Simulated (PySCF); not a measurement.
# C₁₄H₁₄O₄S₂: NMR shifts, electronic excitations

Aim: compute the NMR shifts, electronic excitations of C₁₄H₁₄O₄S₂ (`Cc1ccc(S(=O)(=O)S(=O)(=O)c2ccc(C)cc2)cc1`).

Computed with PySCF 2.14.0 and routines of our own; the level stands in each step. Atoms count from 0.

## (1) The system as given

34 atoms, charge 0, multiplicity 1; geometry from: GFN2-xTB.

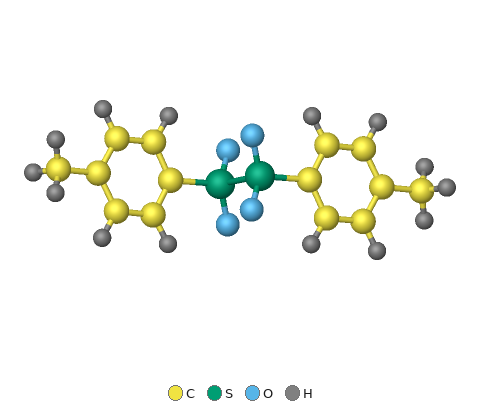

The starting geometry (carbon yellow, sulfur teal, oxygen blue, hydrogen grey).

## (2) Geometry optimisation at PBE0-D3(BJ)/def2-SVP

Job settings and geometry (Å):

```
{"job": {"xc": "PBE0", "basis": "def2-SVP", "d3": "d3bj", "grid": 1, "kind": "geom"}, "charge": 0, "multiplicity": 1}
C      6.242628     0.614218     0.073637
C      4.777380     0.459689     0.335069
C      3.970217     1.581896     0.506420
C      2.617719     1.445939     0.761772
C      2.087738     0.175401     0.858157
S      0.326519    -0.002527     0.997145
O     -0.027831    -1.293462     1.527747
O     -0.264834     1.153703     1.619381
S     -0.327372     0.003917    -1.066425
O      0.266834    -1.153979    -1.682601
O      0.023762     1.292990    -1.603752
C     -2.088133    -0.175630    -0.926131
C     -2.618640    -1.445812    -0.828955
C     -3.971551    -1.580824    -0.574898
C     -4.777793    -0.458152    -0.402140
C     -6.243061    -0.611658    -0.139804
C     -4.206631     0.809133    -0.491801
C     -2.855214     0.957260    -0.746305
C      2.855470    -0.957105     0.678510
C      4.206794    -0.807813     0.424305
H      6.785352     0.632432     1.018826
H      6.623131    -0.217634    -0.513300
H      6.447872     1.545060    -0.448644
H      4.405066     2.567302     0.430684
H      1.969581     2.297348     0.893314
H     -1.970882    -2.297610    -0.959130
H     -4.406925    -2.566121    -0.500025
H     -6.448110    -1.541528     0.384327
H     -6.786805    -0.632020    -1.084475
H     -6.622090     0.221744     0.445994
H     -4.824491     1.683578    -0.351955
H     -2.386227     1.925504    -0.814407
H      2.387032    -1.925732     0.745574
H      4.825426    -1.681752     0.285331
```

Started as:

```bash
OMP_NUM_THREADS=4 python large_run.py task.json out
```

The driver reads the jobs from task.json and runs them one after another.

Output:

```text
step   0  E = -1637.01028008  max force = 0.029775
step   1  E = -1637.02019992  max force = 0.008363
step   2  E = -1637.02072881  max force = 0.003393
step   3  E = -1637.02079948  max force = 0.000517
step   4  E = -1637.02079660  max force = 0.001456
step   5  E = -1637.02080394  max force = 0.001278
step   6  E = -1637.02078431  max force = 0.000912
step   7  E = -1637.02079177  max force = 0.000420
step   8  E = -1637.02079439  max force = 0.000369
step   9  E = -1637.02079948  max force = 0.000256
optimisation converged
```

Run time: 7.1 min. Hardware: 4 threads of Arm Neoverse N1, shared host; peak memory 3.2 GiB.

Relaxation path:

```csv
step,energy from step 0 (eV),largest force component (eV/Å)
0,0.0000,1.5311
1,-0.2699,0.4300
2,-0.2843,0.1745
3,-0.2862,0.0266
4,-0.2862,0.0749
5,-0.2864,0.0657
6,-0.2858,0.0469
7,-0.2860,0.0216
8,-0.2861,0.0190
9,-0.2862,0.0132
```

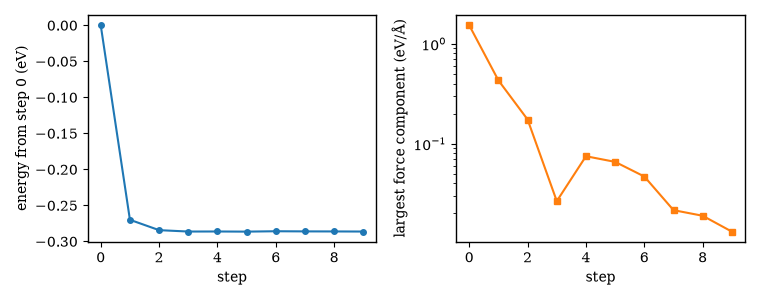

Energy and largest force along the relaxation.

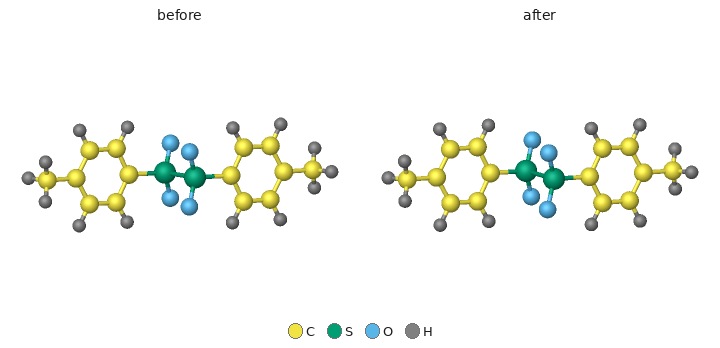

Before and after, at one scale.

Distances of close pairs at the start and the end, largest changes first:

```csv
bond,before (Å),after (Å),change (Å)
S5–S8,2.165,2.229,+0.064
S5–O6,1.440,1.459,+0.019
S8–O10,1.440,1.459,+0.019
S8–O9,1.440,1.459,+0.019
S5–O7,1.440,1.459,+0.019
C4–S5,1.776,1.759,-0.017
S8–C11,1.775,1.759,-0.017
C11–C12,1.380,1.395,+0.015
```

The end geometry stands in the next job.

```csv
at the end point,value
point group (found at 0.08 Å tolerance),Ci
"rotational constants (GHz, main isotopes)","0.901, 0.149, 0.148"
dipole moment (D),0.02
```

## (3) NMR shifts: GIAO PBE0/pcSseg-2

Job settings and geometry (Å):

```
{"job": {"kind": "nmr", "xc": "PBE0", "basis": "pcSseg-2", "pop": true}, "charge": 0, "multiplicity": 1}
C      6.199430     0.580576     0.201041
C      4.726290     0.418900     0.426283
C      3.900223     1.541217     0.582345
C      2.537447     1.403800     0.813149
C      2.003539     0.117990     0.893087
S      0.261609    -0.067344     1.047990
O     -0.074124    -1.427230     1.457938
O     -0.329422     1.104232     1.684780
S     -0.263045     0.080531    -1.112855
O      0.331589    -1.088840    -1.750364
O      0.068738     1.441706    -1.521726
C     -2.004365    -0.110932    -0.958833
C     -2.533603    -1.398863    -0.881743
C     -3.896061    -1.541044    -0.652204
C     -4.726374    -0.422076    -0.494574
C     -6.199077    -0.589742    -0.270884
C     -4.156243     0.856578    -0.569070
C     -2.795668     1.024528    -0.793897
C      2.790620    -1.020668     0.729809
C      4.151545    -0.857518     0.503769
H      6.735406     0.616200     1.164246
H      6.614043    -0.259332    -0.373983
H      6.425375     1.513595    -0.334252
H      4.334373     2.541839     0.514153
H      1.884767     2.270980     0.925827
H     -1.877867    -2.263560    -0.995682
H     -4.326809    -2.543289    -0.586273
H     -6.421681    -1.523541     0.264470
H     -6.733812    -0.628039    -1.234676
H     -6.617849     0.248598     0.303388
H     -4.791269     1.736597    -0.439853
H     -2.338053     2.014054    -0.841033
H      2.329651    -2.008527     0.779079
H      4.783436    -1.739979     0.375793
```

Level: GIAO PBE0/pcSseg-2 NMR shielding, non-relativistic, gas phase.

Output:

```text
nearly dependent basis: matrix products in double precision
start: PBE on a coarse grid of 29994 points
cycle   1  E = -1637.5266057827  dE =  3.967e+00  |g| = 1.897e+00  |ddm| = 5.582e+00
cycle   2  E = -1632.8979703057  dE =  4.629e+00  |g| = 5.324e+00  |ddm| = 2.237e+01
cycle   3  E = -1638.0631798633  dE = -5.165e+00  |g| = 6.965e-01  |ddm| = 1.992e+01
cycle   4  E = -1638.1363251337  dE = -7.315e-02  |g| = 4.690e-01  |ddm| = 2.886e+00
cycle   5  E = -1638.1857986165  dE = -4.947e-02  |g| = 2.104e-01  |ddm| = 6.290e-01
cycle   6  E = -1638.1973002281  dE = -1.150e-02  |g| = 3.609e-02  |ddm| = 2.692e-01
cycle   7  E = -1638.1975557177  dE = -2.555e-04  |g| = 1.660e-02  |ddm| = 8.942e-02
cycle   8  E = -1638.1976145029  dE = -5.879e-05  |g| = 4.203e-03  |ddm| = 2.952e-02
final grid: 272382 points
cycle   9  E = -1638.2729632438  dE = -1.470e-02  |g| = 1.070e-01  |ddm| = 9.761e-01
cycle  10  E = -1638.2668505537  dE =  6.113e-03  |g| = 2.105e-01  |ddm| = 6.373e-01
cycle  11  E = -1638.2751680360  dE = -8.317e-03  |g| = 2.005e-02  |ddm| = 4.487e-01
cycle  12  E = -1638.2752454522  dE = -7.742e-05  |g| = 8.601e-03  |ddm| = 2.873e-02
cycle  13  E = -1638.2752630377  dE = -1.759e-05  |g| = 2.922e-03  |ddm| = 1.517e-02
cycle  14  E = -1638.2752651033  dE = -2.066e-06  |g| = 9.301e-04  |ddm| = 6.130e-03
cycle  15  E = -1638.2752652485  dE = -1.452e-07  |g| = 4.297e-04  |ddm| = 2.144e-03
cycle  16  E = -1638.2752652822  dE = -3.372e-08  |g| = 1.386e-04  |ddm| = 1.003e-03
cycle  17  E = -1638.2752652860  dE = -3.804e-09  |g| = 3.225e-05  |ddm| = 2.627e-04
converged SCF energy = -1638.2752652860

GIAO shielding tensors (ppm)
atom      isotropic    diamagn.    paramagn.     s11        s22        s33       span
  0 C      159.785     228.141     -68.356    138.814    153.858    186.683     47.869
  1 C       25.739     256.314    -230.574    -81.819    -14.494    173.532    255.351
  2 C       45.358     256.178    -210.820    -60.222     35.563    160.733    220.955
  3 C       41.432     259.330    -217.898    -67.243     17.436    174.104    241.347
  4 C       46.989     267.953    -220.964    -31.803     43.123    129.647    161.450
  5 S      129.938    1063.534    -933.596    -25.435    119.991    295.257    320.692
  6 O      122.034     404.904    -282.870     89.095    106.962    170.046     80.951
  7 O      118.940     404.769    -285.830     88.441    107.374    161.005     72.564
  8 S      129.935    1063.379    -933.444    -25.443    120.003    295.245    320.688
  9 O      118.926     404.611    -285.685     88.428    107.307    161.044     72.615
 10 O      122.044     404.661    -282.617     89.116    107.021    169.996     80.880
 11 C       46.993     267.871    -220.878    -31.795     43.120    129.654    161.449
 12 C       41.400     259.221    -217.821    -67.314     17.421    174.091    241.405
 13 C       45.371     256.216    -210.845    -60.185     35.545    160.752    220.937
 14 C       25.741     256.249    -230.508    -81.818    -14.490    173.531    255.349
 15 C      159.786     228.092     -68.306    138.815    153.859    186.683     47.869
 16 C       45.422     256.263    -210.841    -60.109     35.889    160.485    220.594
 17 C       41.526     259.432    -217.906    -67.421     17.704    174.296    241.717
 18 C       41.498     259.531    -218.033    -67.486     17.689    174.289    241.775
 19 C       45.429     256.260    -210.831    -60.086     35.871    160.502    220.588
 20 H       28.524      20.114       8.410     25.150     25.850     34.573      9.423
 21 H       28.787      22.951       5.836     23.716     28.535     34.112     10.396
 22 H       28.770      23.022       5.748     23.707     28.516     34.086     10.379
 23 H       23.625      32.913      -9.288     19.656     22.695     28.524      8.868
 24 H       23.005      36.754     -13.749     18.933     20.980     29.103     10.171
 25 H       23.005      36.713     -13.708     18.934     20.973     29.107     10.173
 26 H       23.627      32.905      -9.278     19.654     22.697     28.530      8.876
 27 H       28.768      23.081       5.688     23.707     28.514     34.085     10.379
 28 H       28.524      20.004       8.521     25.149     25.851     34.573      9.423
 29 H       28.789      22.993       5.795     23.716     28.537     34.113     10.397
 30 H       23.632      32.666      -9.034     19.662     22.758     28.477      8.815
 31 H       23.005      36.450     -13.444     18.793     21.053     29.171     10.378
 32 H       23.004      36.523     -13.519     18.794     21.047     29.171     10.377
 33 H       23.634      32.690      -9.056     19.660     22.759     28.482      8.822
```

It took 3.7 min on 4 threads of Arm Neoverse N1, shared host; peak memory 3.9 GiB.

The references, computed at this level on geometries of the same kind, shield at (ppm): 1H TMS 31.25, 13C TMS 184.1, 17O H2O 328.2, 33S CS2 503. Their shielding less the atom's gives the shift. The references are single molecules in the gas phase, so shifts against H2O, NH3, PH3, H3PO4 or CFCl3 are not on the usual liquid scales and can be off by tens of ppm. Atoms listed in one row are averaged.

```csv
atoms,environment,σ (ppm),δ (ppm)
"C1, C14",substituted aromatic carbon,25.7,158.4
"C3, C12, C17, C18",aromatic CH,41.5,142.7
"C2, C13, C16, C19",aromatic CH,45.4,138.7
"C4, C11",aromatic carbon bearing sulfur,47.0,137.1
"C0, C15",methyl carbon on an aromatic ring,159.8,24.3
"H24, H25, H31, H32",hydrogen on an aromatic CH,23.00,8.24
"H23, H26, H30, H33",hydrogen on an aromatic CH,23.63,7.62
"H20, H21, H22, H27, H28, H29",hydrogen on a methyl carbon on an aromatic ring,28.69,2.55
"S5, S8",sulfonyl sulfur,130,373
"O6, O7, O9, O10",S=O oxygen,120.5,207.7
```

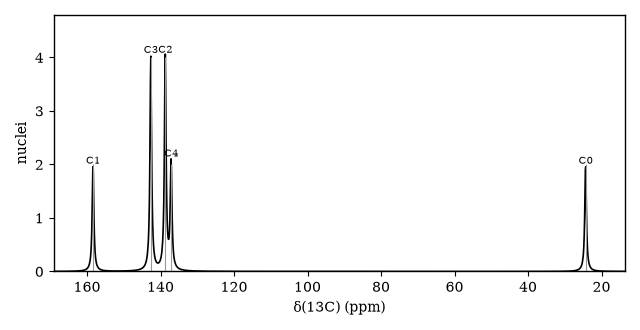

13C lines at the computed shifts, without couplings. Lines are broadened to a width of 0.54 ppm (Lorentzian).

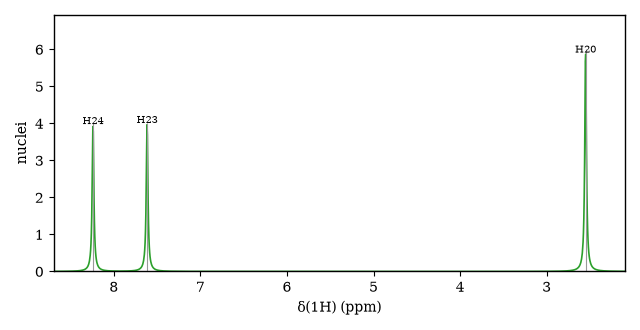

1H lines at the computed shifts, without couplings. Lines are broadened to a width of 0.02 ppm (Lorentzian).

The run also stored atomic charges by several schemes (e):

```csv
atoms,Mulliken,IAO,Hirshfeld,ESP fit
"C0, C15",-0.06,-0.43,-0.12,-0.63
"C1, C14",0.25,0.05,0.03,0.40
"C2, C13, C16, C19",-0.16,-0.16,-0.04,-0.27
"C3, C12, C17, C18",0.09,-0.12,-0.03,-0.13
"C4, C11",-0.16,-0.27,-0.04,0.03
"S5, S8",0.69,1.80,0.45,0.79
"O6, O7, O9, O10",-0.45,-0.88,-0.28,-0.47
```

Hirshfeld charges:

C0 -0.12; C1 0.03; C2 -0.04; C3 -0.03; C4 -0.04; S5 0.45; O6 -0.28; O7 -0.28; S8 0.45; O9 -0.28; O10 -0.28; C11 -0.04; C12 -0.03; C13 -0.04; C14 0.03; C15 -0.12; C16 -0.04; C17 -0.03; C18 -0.03; C19 -0.04; H20 0.06; H21 0.05; H22 0.05; H23 0.06; H24 0.06; H25 0.06; H26 0.06; H27 0.05; H28 0.06; H29 0.05; H30 0.06; H31 0.06; H32 0.06; H33 0.06

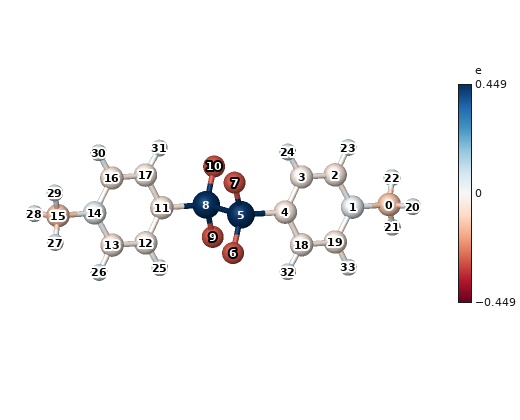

Hirshfeld charges, as colours on the atoms.

Mayer bond orders: C0–C1 0.99, C1–C2 1.35, C2–C3 1.43, C3–C4 1.33, C4–S5 0.85, S5–O6 1.68, S5–O7 1.69, S5–S8 0.63, S8–O9 1.69, S8–O10 1.68, S8–C11 0.85, C11–C12 1.33, C12–C13 1.43, C13–C14 1.35, C14–C15 0.99, C14–C16 1.35, C16–C17 1.43, C4–C18 1.32.

Ring of atoms C1, C2, C3, C4, C18, C19: NICS(0) -8.7, NICS(1) -9.9, NICS(1)zz -27.1 ppm (means of both faces).

## (4) NMR shifts: GIAO B3LYP/pcSseg-2

Settings changed since step 3:

```diff
@@ -1,2 +1,2 @@
-{"job": {"kind": "nmr", "xc": "PBE0", "basis": "pcSseg-2", "pop": true}, "charge": 0, "multiplicity": 1}
+{"job": {"kind": "nmr", "xc": "B3LYP", "basis": "pcSseg-2", "pop": false}, "charge": 0, "multiplicity": 1}
 C      6.199430     0.580576     0.201041
```

With the program's defaults for keys left out, this is: GIAO B3LYP/pcSseg-2 NMR shielding, non-relativistic, gas phase.

Output:

```text
nearly dependent basis: matrix products in double precision
start: PBE on a coarse grid of 29994 points
cycle   1  E = -1637.5266057827  dE =  3.967e+00  |g| = 1.897e+00  |ddm| = 5.582e+00
cycle   2  E = -1632.8979703057  dE =  4.629e+00  |g| = 5.324e+00  |ddm| = 2.237e+01
cycle   3  E = -1638.0631798633  dE = -5.165e+00  |g| = 6.965e-01  |ddm| = 1.992e+01
cycle   4  E = -1638.1363251337  dE = -7.315e-02  |g| = 4.690e-01  |ddm| = 2.886e+00
cycle   5  E = -1638.1857986165  dE = -4.947e-02  |g| = 2.104e-01  |ddm| = 6.290e-01
cycle   6  E = -1638.1973002280  dE = -1.150e-02  |g| = 3.609e-02  |ddm| = 2.692e-01
cycle   7  E = -1638.1975557177  dE = -2.555e-04  |g| = 1.660e-02  |ddm| = 8.942e-02
cycle   8  E = -1638.1976145029  dE = -5.879e-05  |g| = 4.203e-03  |ddm| = 2.952e-02
final grid: 272382 points
cycle   9  E = -1639.5481869994  dE = -5.028e-03  |g| = 1.798e-01  |ddm| = 9.801e-01
cycle  10  E = -1639.5247979333  dE =  2.339e-02  |g| = 4.040e-01  |ddm| = 1.174e+00
cycle  11  E = -1639.5539089152  dE = -2.911e-02  |g| = 2.469e-02  |ddm| = 7.993e-01
cycle  12  E = -1639.5540365571  dE = -1.276e-04  |g| = 1.077e-02  |ddm| = 5.140e-02
cycle  13  E = -1639.5540666209  dE = -3.006e-05  |g| = 2.659e-03  |ddm| = 1.701e-02
cycle  14  E = -1639.5540680948  dE = -1.474e-06  |g| = 1.039e-03  |ddm| = 4.255e-03
cycle  15  E = -1639.5540682368  dE = -1.420e-07  |g| = 6.548e-04  |ddm| = 2.894e-03
cycle  16  E = -1639.5540683182  dE = -8.149e-08  |g| = 1.341e-04  |ddm| = 1.339e-03
cycle  17  E = -1639.5540683218  dE = -3.572e-09  |g| = 2.340e-05  |ddm| = 2.411e-04
converged SCF energy = -1639.5540683218

GIAO shielding tensors (ppm)
atom      isotropic    diamagn.    paramagn.     s11        s22        s33       span
  0 C      154.698     223.292     -68.594    132.776    148.981    182.336     49.560
  1 C       19.904     254.959    -235.056    -88.154    -20.094    167.959    256.113
  2 C       40.470     252.871    -212.401    -65.858     32.608    154.661    220.519
  3 C       36.349     255.847    -219.498    -73.152     14.050    168.148    241.300
  4 C       40.548     266.172    -225.624    -38.079     36.764    122.959    161.038
  5 S      104.416    1061.932    -957.516    -52.943     95.459    270.730    323.673
  6 O      115.565     404.703    -289.137     81.556    103.586    161.554     79.998
  7 O      112.462     404.609    -292.147     80.900    104.029    152.457     71.557
  8 S      104.413    1061.781    -957.367    -52.951     95.472    270.719    323.670
  9 O      112.447     404.471    -292.024     80.900    103.948    152.493     71.593
 10 O      115.579     404.479    -288.900     81.563    103.663    161.510     79.947
 11 C       40.552     266.080    -225.528    -38.071     36.761    122.966    161.037
 12 C       36.314     255.741    -219.427    -73.225     14.034    168.134    241.359
 13 C       40.482     252.914    -212.432    -65.822     32.589    154.680    220.502
 14 C       19.905     254.885    -234.979    -88.154    -20.088    167.958    256.111
 15 C      154.698     223.254     -68.555    132.777    148.981    182.337     49.560
 16 C       40.539     252.923    -212.384    -65.741     32.947    154.410    220.150
 17 C       36.465     255.940    -219.475    -73.320     14.356    168.358    241.678
 18 C       36.435     256.037    -219.603    -73.387     14.341    168.350    241.737
 19 C       40.546     252.933    -212.387    -65.719     32.928    154.427    220.146
 20 H       28.648      21.206       7.442     25.372     26.098     34.473      9.100
 21 H       28.930      23.538       5.392     24.034     28.765     33.990      9.955
 22 H       28.912      23.559       5.353     24.024     28.746     33.966      9.941
 23 H       23.877      33.468      -9.590     20.054     22.813     28.765      8.712
 24 H       23.247      35.935     -12.688     19.317     21.093     29.331     10.014
 25 H       23.246      35.897     -12.650     19.318     21.086     29.335     10.017
 26 H       23.879      33.457      -9.578     20.052     22.815     28.771      8.720
 27 H       28.911      23.596       5.314     24.024     28.743     33.965      9.941
 28 H       28.648      21.132       7.516     25.372     26.099     34.473      9.101
 29 H       28.931      23.567       5.365     24.035     28.767     33.991      9.956
 30 H       23.885      33.272      -9.387     20.060     22.877     28.718      8.659
 31 H       23.247      35.707     -12.460     19.177     21.165     29.398     10.221
 32 H       23.245      35.774     -12.528     19.178     21.159     29.399     10.221
 33 H       23.886      33.292      -9.406     20.058     22.878     28.723      8.666
```

It took 3.6 min on 4 threads of Arm Neoverse N1, shared host; peak memory 3.9 GiB.

(Part 1 of 2 ends here.)
